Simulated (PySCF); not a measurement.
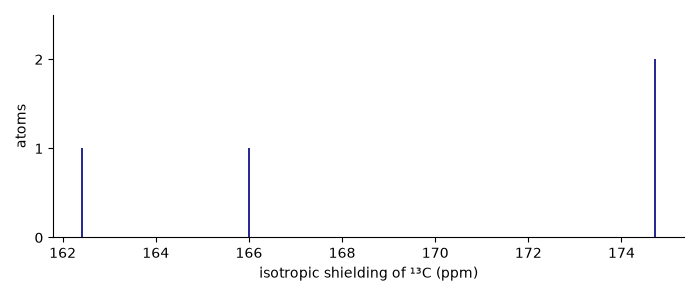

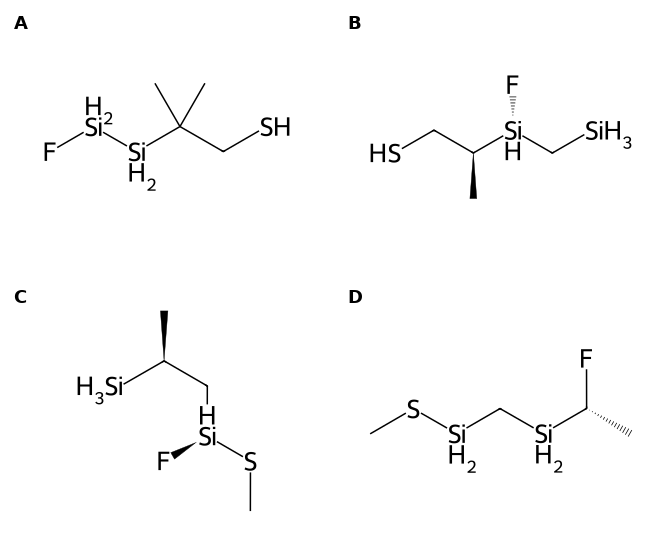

The sticks are computed shieldings of one of the molecules, for one fixed geometry (GFN2-xTB) with near-equal lines merged to their mean. Low shielding means a high chemical shift. Method: GIAO PBE0/pcSseg-1 NMR shielding, non-relativistic, gas phase (PySCF 2.14.0).

Match the spectrum to a structure.

C, `CS[Si@@H](F)C[C@H](C)[SiH3]`. Its 4 C atoms give lines at 162.4, 166.0, 174.7 (2 atoms) ppm.

The geometry is semi-empirical. Around Si such bond lengths and angles can be off by a tenth of an ångström or more and by several degrees, and values that hang on the shape move with them.

Run times: 4 timed runs behind this (PBE0/pcSseg-1 NMR shielding; inputs of 21 atoms) needed 2 to 2.4 min of wall time each, on one thread of Intel Xeon at 2.5 GHz. The hosts were shared, so the times are rough.
